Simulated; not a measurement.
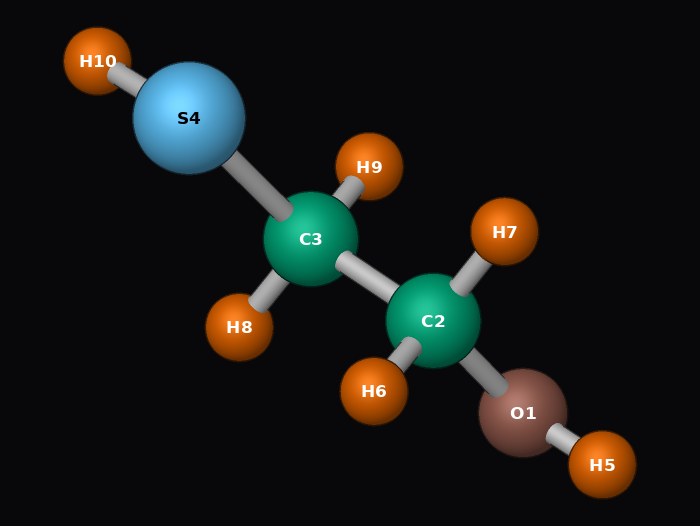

The questions are on Mulliken charges. The computed structure is the end point of a PBE-D4/def2-SVP optimisation. No frequency run is at hand to confirm it as a minimum. Method: RKS PBE-D4/def2-SVP.

Which atom carries the highest charge (most positive or least negative)?

H5 (0.17 e).

And the lowest?

O1 (−0.28 e).

Give the Mulliken charges atom by atom.

```json
{"atom": "O1", "value (e)": "−0.28"}
{"atom": "C2", "value (e)": "0.13"}
{"atom": "C3", "value (e)": "−0.15"}
{"atom": "S4", "value (e)": "−0.12"}
{"atom": "H5", "value (e)": "0.17"}
{"atom": "H6", "value (e)": "0.02"}
{"atom": "H7", "value (e)": "0.02"}
{"atom": "H8", "value (e)": "0.07"}
{"atom": "H9", "value (e)": "0.07"}
{"atom": "H10", "value (e)": "0.07"}
```

Mulliken values depend strongly on the basis set and can even reverse the polarity of a bond.

Run time: the run behind this (10 atoms in its input) took 17 s on 2 threads (processor not recorded). The command was `dft run in.yaml --threads 2 --pin off --events-out ev --progress --plain --max-ram 20480MiB --backend cpu`. The program was a development build.
